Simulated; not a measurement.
# CH3OSe (charge +1): what the fields show

```xyz
6

C    -0.6381   -0.1581    0.6871
O     0.4947   -0.1843    0.1122
Se   -2.2668    0.3731    0.0967
H    -1.8111    0.7541   -1.2585
H     0.5263    0.1309   -0.8108
H    -0.6116   -0.5250    1.7254
```

Geometry: PBE0-D3(BJ)/def2-SVP.

Theory: isolated molecule in a Gaussian basis; Kohn-Sham density functional theory, functional PBE0.

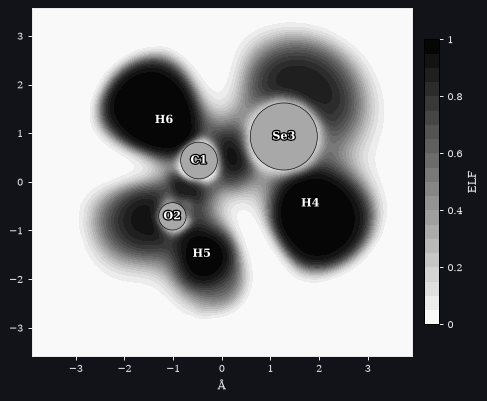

Figure 1. ELF on the molecular plane. Grey discs cover the atomic cores.

**Read the bonding off the picture.**

Atoms in the plane: C, O, Se and H. C–O (1.27 Å): the ELF peaks at about 0.90 between the atoms, as expected for a polar covalent bond. C–Se (1.81 Å): the ELF peaks at about 0.90 between the atoms: a covalent bond. O–H (0.98 Å): the ELF climbs to about 1 towards the hydrogen, as it does in any bond to H: a covalent bond by its length. C–H (1.10 Å): the ELF climbs to about 1 towards the hydrogen; an ordinary covalent bond to hydrogen. Se–H (1.48 Å): the ELF climbs to about 1 towards the hydrogen. The ELF also peaks beside O2 and Se3, away from the bonds: lone-pair regions.

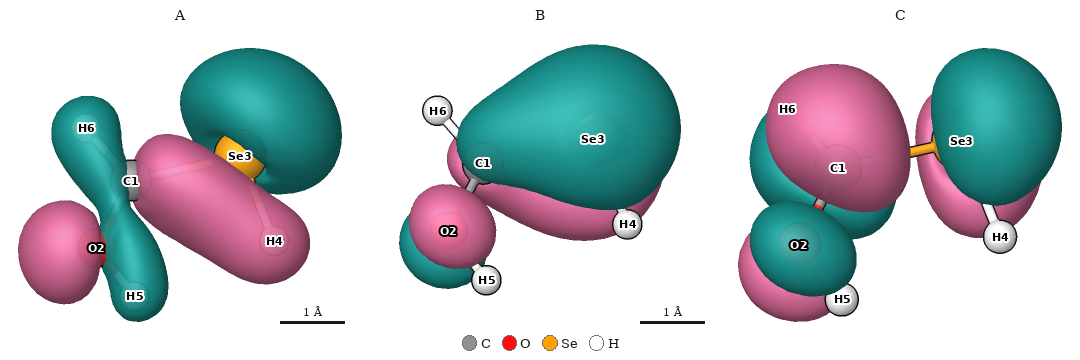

Figure 2. Three frontier orbitals at ±0.1 Å⁻³ᐟ² (teal and pink are the two phases), in no order.

**Which picture is the HOMO−1, the HOMO and the LUMO?**

A is the HOMO−1 (−16.33 eV). By Hirshfeld shares it lies mainly on Se3 (about 55 %), O2 (about 20 %) and C1 (about 15 %); it is symmetric in the molecular plane (an in-plane orbital: σ, lone-pair or in-plane π type). B is the HOMO (−14.35 eV). Its weight (Hirshfeld) is mainly on Se3 (about 70 %), C1 (about 15 %) and O2 (about 10 %); it changes sign across the molecular plane (π type); π-antibonding (a node) across C1–O2. C is the LUMO (−8.40 eV). Its weight (Hirshfeld) is mainly on C1 (about 45 %), Se3 (about 30 %) and O2 (about 20 %); it changes sign across the molecular plane (π type); π-antibonding (a node) across C1–O2 and C1–Se3.

**What is the HOMO–LUMO gap?**

5.95 eV between the orbital energies.

The run behind this (6 atoms in its input) took 2.2 s (wall time) on one thread of AMD EPYC 9R45 (Zen 5). The command was `dft run input.yaml --threads 1 --pin off --max-ram 2610MiB --events-out events.jsonl --progress --plain --runs-dir runs`. The host was shared, so the time is rough. The program was a development build.
